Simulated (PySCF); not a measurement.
```xyz
5
charge 0, multiplicity 1
B    -1.0945   -0.4517    0.0124
H    -2.0564   -0.6419   -0.6826
H    -1.0603   -0.7696    1.1649
O     0.0085    0.1399   -0.4881
H    -0.0708    0.3749   -1.4161
```

Describe the molecule in this file.

Formula BH3O. This geometry has Cs symmetry. All atoms lie on one plane. Coordination: 1 B trigonal planar; 1 O bent.

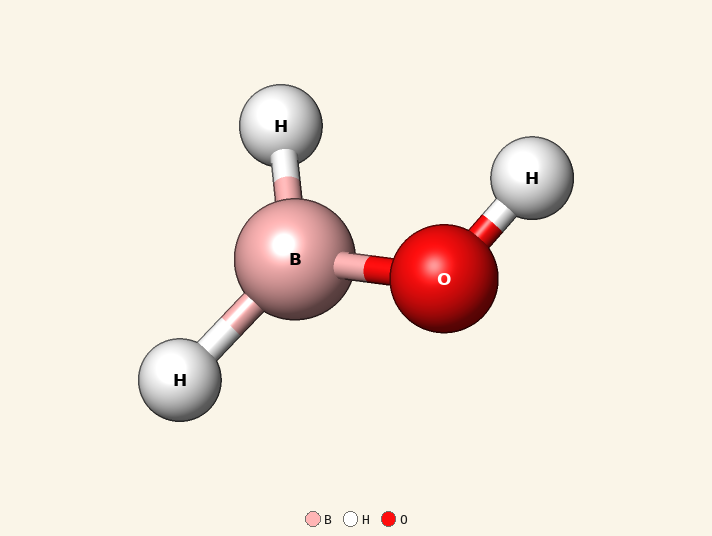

Simulated data, not a measurement (program: PySCF).

Timing: a run of the PBE0-D4/def2-TZVP vibrational analysis behind this (5 atoms in its input) took 20 s on 4 threads of Arm Neoverse V2. The host was shared with other jobs.
